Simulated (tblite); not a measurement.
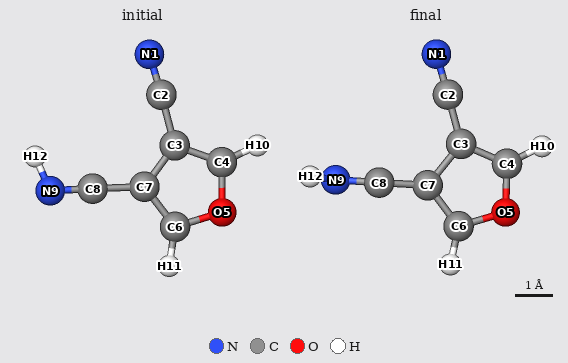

The structure of C$_{6}$H$_{3}$N$_{2}$O (multiplicity 2) before (left) and after (right) a relaxation, at one scale.

A ball-and-stick model, seen face on.

Computed with GFN2-xTB geometry optimisation, gas phase in tblite 0.8.0. 

**Summarise the run.**

The energy falls by 108.1 kJ/mol in 60 geometry steps. The atom that moves furthest after the best rigid fit is H12 (0.70 Å). Largest moves by element: H 0.70 Å, N 0.45 Å, C 0.18 Å, O 0.04 Å. Near-neighbour distances that change, for instance: C7–C8 1.428 → 1.348 Å, C3–C7 1.404 → 1.460 Å, C8–N9 1.169 → 1.213 Å, C4–O5 1.370 → 1.331 Å. Bond angles that change, for instance: C7–C8–N9 179.1° → 159.5°, C8–N9–H12 111.1° → 123.2°, C3–C4–H10 135.4° → 130.2°. Cost: 0.4 s on 1 thread of Arm Neoverse V1 (shared host).
